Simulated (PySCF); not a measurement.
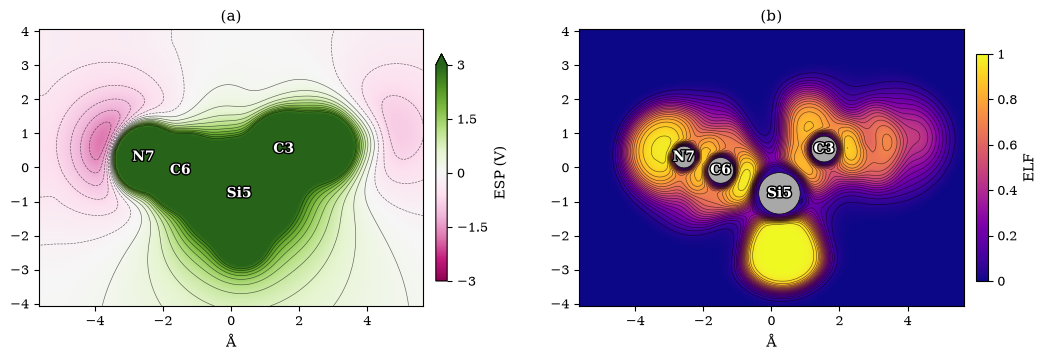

The picture shows: C$_{4}$H$_{3}$N$_{2}$Si (doublet). (a) electrostatic potential; (b) electron localisation function on the plane of atoms C3, Si5 and C6. Grey discs cover the atomic cores in the ELF map.

Geometry: GFN2-xTB.

These are results of UKS B3LYP, pcH-1 on C H N Si, non-relativistic, mean-field spin-orbit, GIAO (PySCF 2.14.0, density-fitted response routines), not measurements.

```xyz
10

N    -2.8989    1.7064   -0.2523
C    -1.9194    1.0877   -0.2806
C    -0.7259    0.4385   -0.4074
C    -0.4620   -1.0136   -0.3299
Si    0.6815    0.1459    0.7530
C     2.3496    0.2542   -0.0462
N     3.3917    0.3140   -0.5179
H     0.1215   -1.4478   -1.1340
H    -1.2610   -1.6723   -0.0081
H     0.7318    0.1916    2.2008
```

**Interpret the plot.**

The section cuts through C, Si and N sites. C–N (1.15 Å): the ELF peaks at about 0.85 between the atoms; a multiple bond. C–Si (1.85 Å): the ELF peaks at about 0.85 between the atoms, as expected for localised, covalent bonding. The ELF also peaks beside N7, away from the bonds: non-bonding electrons, paired or unpaired. Outside the dense part of the molecule the potential is most negative (−1.8 V) near N7.

The PySCF run behind this (10 atoms in its input) took 47 s of wall time on one thread of Arm Neoverse V1, with a peak memory of 0.73 GiB. The host was shared with other jobs, which can slow a run.
